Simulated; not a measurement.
# Where Br sits on Ag(111)

Br atoms on one face of an Ag(111) slab of four planes, one for every four atoms of the outermost plane. The atoms were relaxed with PBE. Deeper planes are drawn paler.

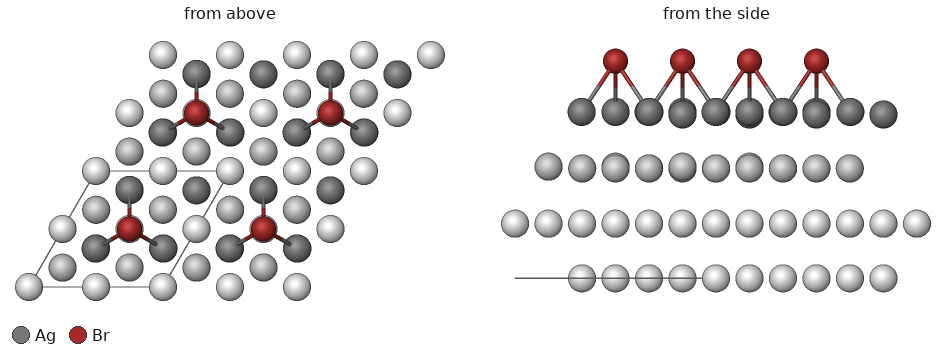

Each Br sits in a hollow between three atoms, 2.22 Å above the outermost plane of Ag, with Br–Ag distances of 2.77 Å. No atom of the second plane lies below it, which makes it the fcc hollow. Whether another site would be lower in energy isn't told by this run.

Cost of the run (relaxation of atoms and DOS, PBE, Ag16Br, 17 atoms, k-mesh 6×6×1, cutoff 420 eV): 2.2 min of wall time on 4 threads of Intel Xeon Platinum 8259CL at 2.50GHz (Skylake/Cascade Lake), shared host.
